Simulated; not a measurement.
For Os³⁺ in [Xe] 4f14 5d5, the spin moment of the 5d shell is fixed at a series of values. Computed with the in-house radial solver: scalar-relativistic Kohn-Sham, LDA (Slater exchange, Perdew-Wang correlation), spin-polarised, spherical densities, finite nucleus. Wanted, and plotted below: the energy and the exchange splitting.

The energy falls with the moment, to −4.19 eV at M = 5 μB, the largest moment run, in line with Hund's first rule (at fractional spins the functional's fractional-spin error adds to the fall). A fit E = −I M²/4 gives an exchange integral I of about 0.67 eV, and the exchange splitting grows nearly in proportion to M, to 3.43 eV (0.69 eV per μB).

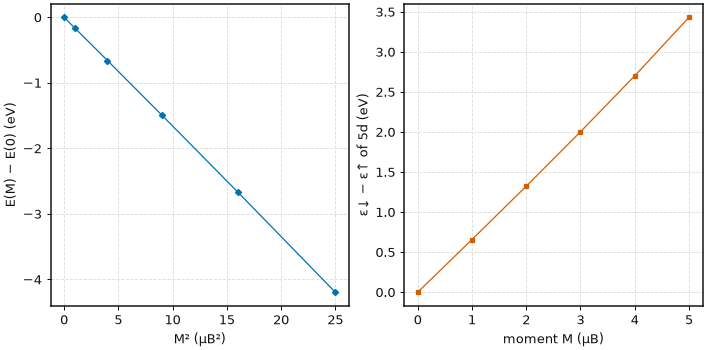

Run times: 6 timed runs behind this took 0.26 to 0.29 s of wall time each (median 0.27 s), on one thread (processor not recorded).
